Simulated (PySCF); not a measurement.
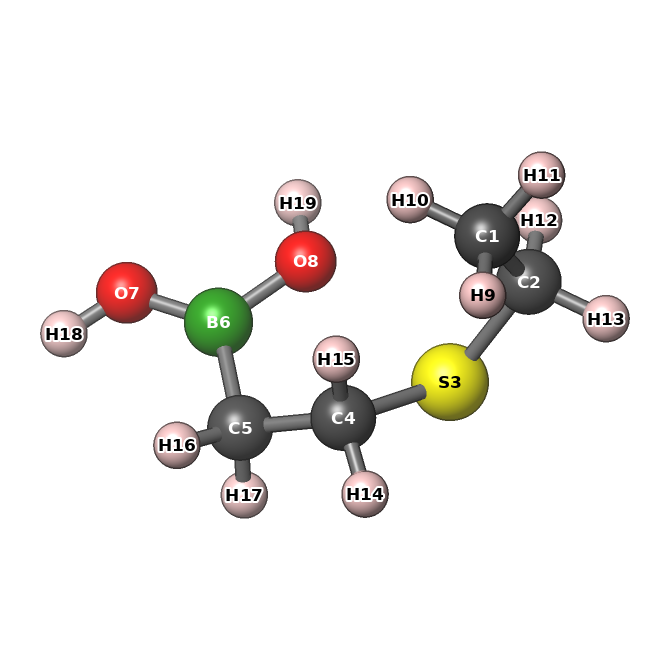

The species has charge +1 and is a spin doublet. The geometry was computed by an optimisation with GFN2-xTB. No frequency run is at hand to confirm it as a minimum. Computed with UKS B3LYP, pcH-1 on B C H O S, non-relativistic (PySCF 2.14.0). Fermi-contact and spin-dipolar terms alone, no spin-orbit part.

Which nucleus has the largest dipolar (anisotropic) hyperfine coupling?

Answer. 33S at S3: principal values −89.6, −85.8, 175.4 MHz.

List the isotropic and dipolar parts for the nuclei with the largest dipolar parts, one of each equivalent set.

```json
{"atom": "S3", "isotope": "33S", "a_iso (MHz)": "48.6", "dipolar part (MHz)": "−89.6, −85.8, 175.4"}
{"atom": "O8", "isotope": "17O", "a_iso (MHz)": "−114.5", "dipolar part (MHz)": "−30.6, 14.8, 15.8"}
{"atom": "H19", "isotope": "1H", "a_iso (MHz)": "13.9", "dipolar part (MHz)": "−8.9, −3.3, 12.2"}
{"atom": "H14", "isotope": "1H", "a_iso (MHz)": "99.1", "dipolar part (MHz)": "−5.9, −1.9, 7.8"}
{"atom": "H13", "isotope": "1H", "a_iso (MHz)": "86.3", "dipolar part (MHz)": "−5.7, −1.7, 7.5"}
{"atom": "H12", "isotope": "1H", "a_iso (MHz)": "68.8", "dipolar part (MHz)": "−4.9, −2.2, 7.2"}
{"atom": "C2", "isotope": "13C", "a_iso (MHz)": "−12.8", "dipolar part (MHz)": "−4.0, −2.4, 6.5"}
{"atom": "C4", "isotope": "13C", "a_iso (MHz)": "−13.2", "dipolar part (MHz)": "−3.5, −2.7, 6.1"}
```

The geometry is semi-empirical. Around B such bond lengths and angles can be off by a tenth of an ångström or more and by several degrees, and values that hang on the shape move with them.

Timing: the PySCF run behind this (19 atoms in its input) took 3.7 min of wall time on one thread (processor not recorded).
